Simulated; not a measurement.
# Layer-resolved density of states of Ga₂SSe monolayer

The density of states of Ga₂SSe monolayer, projected onto the atoms of each layer (PBE-D3(BJ), 18 × 18 k-points in the plane). Symbols along the top name the layers, the dashed line is the valence edge. The brightest or darkest 1 % of values share one colour.

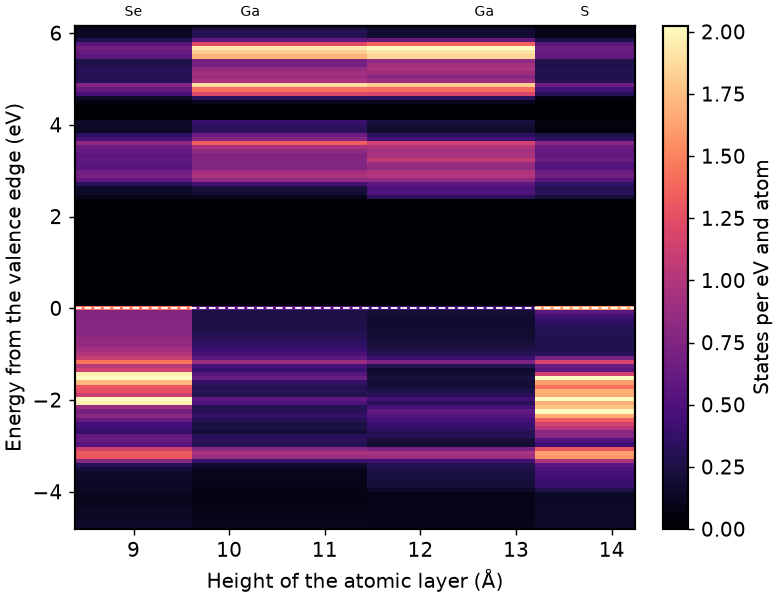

On this mesh of k-points the gap is 2.25 eV, and no layer has states in it. In the top 1 eV of the valence band the Se layer at 9.0 Å has the most states per atom (0.87 per eV), in the lowest 1 eV of the conduction band the Ga layer at 12.7 Å (0.63). Whether such a sheet can be made isn't tested here.

Values given without a source come from calculations.

The run (SCF, bands and DOS, PBE-D3(BJ), Ga2SeS, 4 atoms, k-mesh 18×18×1, cutoff 420 eV) took 22 s on 2 threads of Arm Neoverse V2, shared host.
